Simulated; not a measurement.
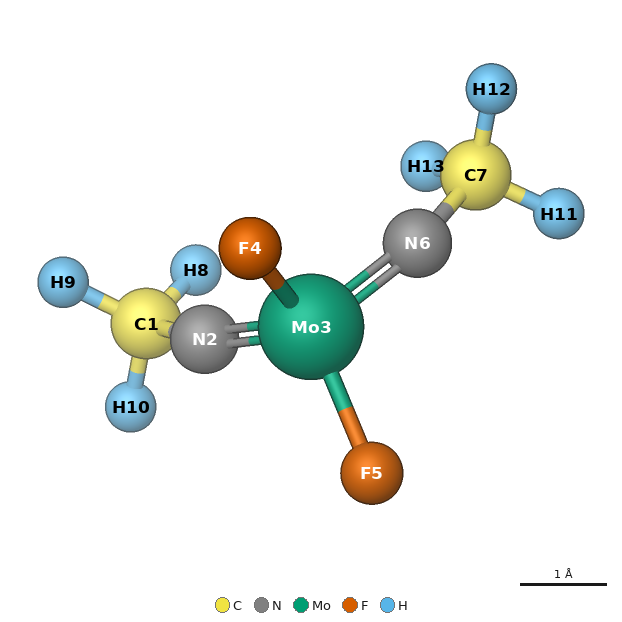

Orthographic view. Distant atoms are faded towards the background colour. Charge 0, singlet. Computed geometry: PBE0-D4/def2-TZVP optimisation.

Write a Z-matrix (Å, degrees) in the order of the atom numbers, with these reference atoms: 2 to 1; 3 to 2, 1; 4 to 3, 2, 1; 5 to 3, 2, 1; 6 to 3, 2, 1; 7 to 6, 3, 2; 8 to 1, 2, 3; 9 to 1, 8, 2; 10 to 1, 9, 8; 11 to 7, 6, 3; 12 to 7, 11, 6; 13 to 7, 11, 12.

```
C  
N    1   1.419
Mo   2   1.716   1   158.6
F    3   1.870   2   107.9   1   116.1
F    3   1.870   2   107.9   1  -116.0
N    3   1.716   2   107.3   1     0.0
C    6   1.419   3   158.6   2     0.0
H    1   1.095   2   111.7   3    -0.1
H    1   1.095   8   108.5   2   121.4
H    1   1.095   9   108.1   8  -117.4
H    7   1.095   6   110.0   3  -120.5
H    7   1.095  11   108.1   6   120.1
H    7   1.095  11   108.5  12   117.4
```

Run time: the PBE0-D4/def2-TZVP relaxation behind this (13 atoms in its input) took 37 s of wall time on one NVIDIA H100 GPU, with 2 threads of AMD EPYC 7R13. The host and GPU were shared, and the program was a development build.
